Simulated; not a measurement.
## BNH6 (B(NH3)H3): the vertical energy of the triplet above the singlet, rung by rung

BNH6: 8 atoms, total charge 0, spin state singlet. SMILES: `[H]B([H])([H])<-N`. The shape is that of a GFN2-xTB optimisation.

Each level gives the vertical energy of the triplet above the singlet (eV). The values are calculated.

```csv
level,kind,program,value (eV),less FCI/STO-3G,CPU time (all runs)
revPBE/STO-3G,GGA,unnamed code,12.29,-1.88,6.5 s
PBE0/STO-3G,global hybrid,unnamed code,12.96,-1.21,7.7 s
wB97M-V/STO-3G,range-separated hybrid,unnamed code,13.18,-0.99,92 s
wB97X/STO-3G,range-separated hybrid,unnamed code,13.31,-0.86,39 s
MP2/STO-3G,perturbation theory,unnamed code,14.32,+0.15,0.29 s
BCCD(T)/STO-3G,coupled cluster or CI,unnamed code,14.18,+0.01,0.65 s
CCSDT/STO-3G,coupled cluster or CI,unnamed code,14.17,0.00,2.7 s
FCI/STO-3G,exact in the basis,unnamed code,14.17,0.00,4.1 min
```

FCI/STO-3G is exact within its basis and frozen core, so for wave-function methods in that basis the difference is their error; functionals converge differently with the basis, so for them it is only a difference. The values span 12.29 to 14.32 eV. A triplet this far above the singlet is often a Rydberg-like or dissociative state; sets without diffuse functions put Rydberg states too high. All rows use very small basis sets, so none should be taken for the real molecule's value. Times are those of the runs behind each value, whatever else they computed, on shared processors: orders of magnitude only.

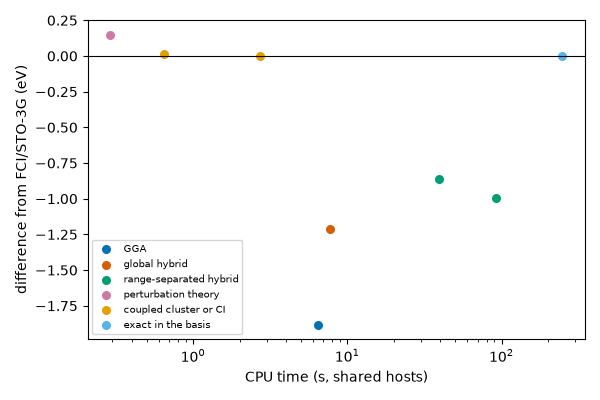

Difference from FCI/STO-3G against processor time, one point a level.

Hardware used for the timed run behind this: one thread of Arm Neoverse V1. The host was shared, and the program was a development build.
